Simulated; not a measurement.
# States layer by layer in Ba/Au(111)

The density of states of Ba/Au(111), projected onto the atoms of each layer (PBE, 6 × 6 k-points in the plane). Symbols along the top name the layers, the dashed line is the Fermi level. The brightest or darkest 1 % of values share one colour.

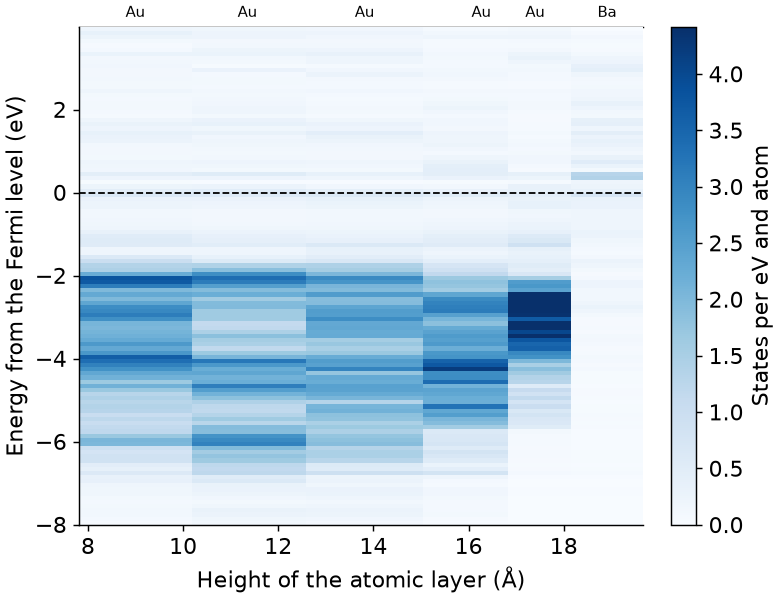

Within 1 eV of the Fermi level the Ba layer at 18.9 Å (one atom a cell, where full layers have four) has the most states, 0.39 per eV and atom, and the Au layers at 11.4 and 13.8 Å the fewest, 0.22. There is one Ba atom to 28.8 Å² of surface. Ba sits on the upper face alone, in fcc hollows; whether it would rather sit elsewhere isn't told here. The lower face is bare. Spin–orbit coupling is left out.

Values given without a source come from calculations.

Run time: 6.6 min on 4 threads of Arm Neoverse V1, shared host (relaxation of atoms and DOS, PBE, BaAu16, 17 atoms, k-mesh 6×6×1, cutoff 420 eV).
